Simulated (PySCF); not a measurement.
# C₃H₇BBrN (SMILES C=CCNBBr): what the fields show

Input

```
{"job": {"kind": "uv", "xc": "CAM-B3LYP", "basis": "def2-SVPD", "nstates": 8, "ntriplets": 3}, "charge": 0, "multiplicity": 1}
C      1.879346     0.163696     0.361881
C      1.120751    -0.915314     0.344401
C     -0.303640    -0.974676    -0.133486
N     -0.765501     0.254519    -0.737035
B     -1.761611     1.089570    -0.288311
Br    -2.124741     2.660751    -1.271585
H      1.522181     1.124758     0.030691
H      2.893900     0.134223     0.718299
H      1.501955    -1.865233     0.694017
H     -0.955420    -1.209146     0.714287
H     -0.395875    -1.796224    -0.857822
H     -0.232328     0.488999    -1.565351
H     -2.383405     0.844563     0.671999
```

Run with:

```sh
OMP_NUM_THREADS=1 python probes_run.py task.json out
```

Geometry: GFN2-xTB.

Computed with CAM-B3LYP/def2-SVPD, SCF density, gas phase in PySCF 2.14.0.

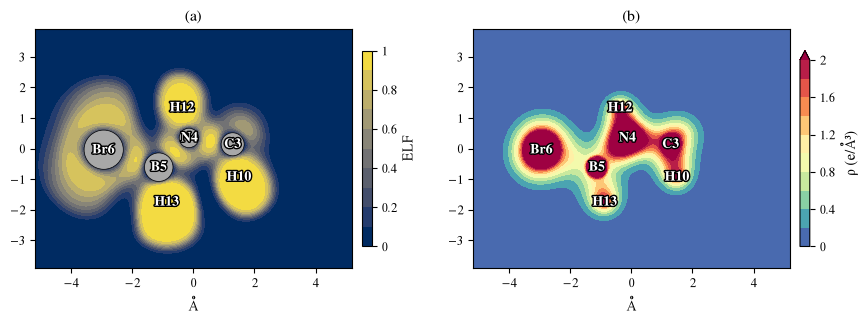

Figure 1. (a) electron localisation function; (b) electron density on the plane of atoms N4, B5 and Br6. Grey discs cover the atomic cores in the ELF map.

> What do the fields say about this system?

The plane passes through C, N, B, Br and H nuclei. B–N (1.38 Å): ρ is about 2 e/Å³ halfway; the ELF peaks at about 0.95 between the atoms (a short, strongly polar bond). C–N (1.45 Å): ρ at the midpoint is about 2 e/Å³; the ELF peaks at about 0.95 between the atoms; localised, covalent bonding. B–Br (1.89 Å): ρ at the midpoint is about 1.1 e/Å³, with its minimum of 0.91 e/Å³ about 0.6 Å from B; the ELF peaks at about 0.90 between the atoms; a polar covalent bond. N–H (1.01 Å): ρ is about 2.9 e/Å³ halfway; the ELF climbs to about 1 towards the hydrogen, as it does in any bond to H: a covalent bond by its length. C–H (1.09 Å): ρ at the midpoint is about 2 e/Å³; the ELF climbs to about 1 towards the hydrogen (an ordinary covalent bond to hydrogen). The ELF also peaks beside Br6, away from the bonds: lone-pair regions.

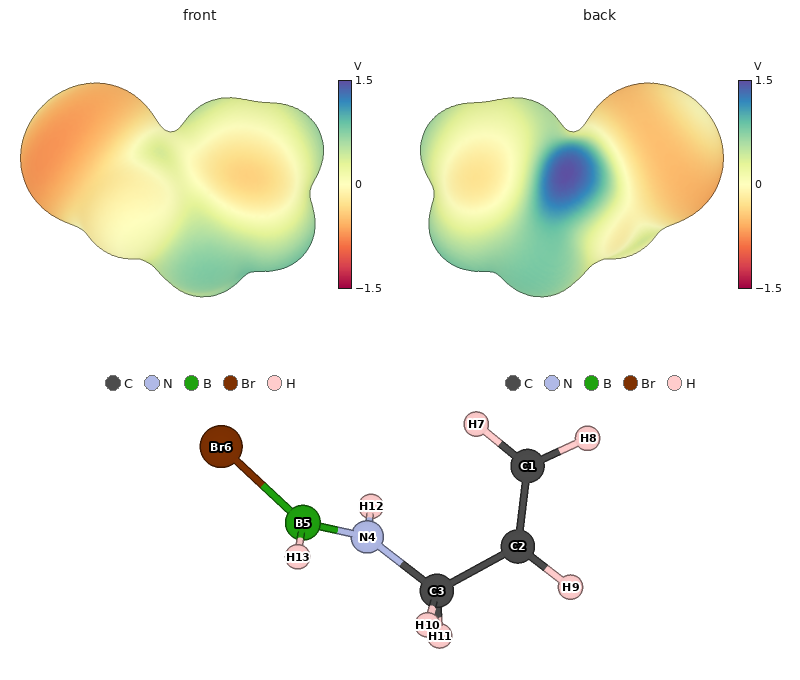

Figure 2. The electrostatic potential painted on the density surface at 0.001 e/bohr³, seen from the front and from behind; red is negative and blue positive. The bare structure is drawn below in the same view.

> Which sites attract a positive test charge, and which a negative one?

A positive charge is drawn to the negative regions and a negative charge to the positive ones. The most negative region (about −0.7 V) lies over Br6, the most positive (about +1.4 V) over H12.

> What dipole moment does the calculation give?

Its dipole moment is 2.91 D.

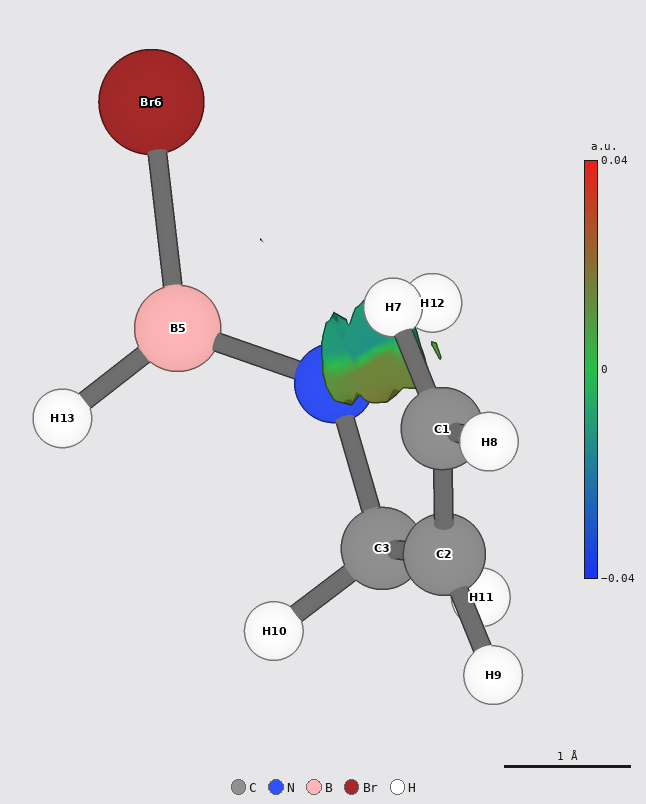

Figure 3. Non-covalent interaction (NCI) plot: the surface where the reduced density gradient is 0.5, for densities under 0.05 a.u., coloured by sign(λ₂)ρ; seen at an oblique angle.

> What holds or crowds the atoms apart from the covalent bonds?

Between H7 and C1 on one side and N4 and C3 on the other: a weak contact, attractive (blue-green) on one side and crowded (olive to red) on the other.

Run time: the TDDFT CAM-B3LYP/def2-SVPD run behind this (13 atoms in its input) took 77 s of wall time on one thread of Arm Neoverse N1, with a peak memory of 0.91 GiB. The host was shared with other jobs, which can slow a run.
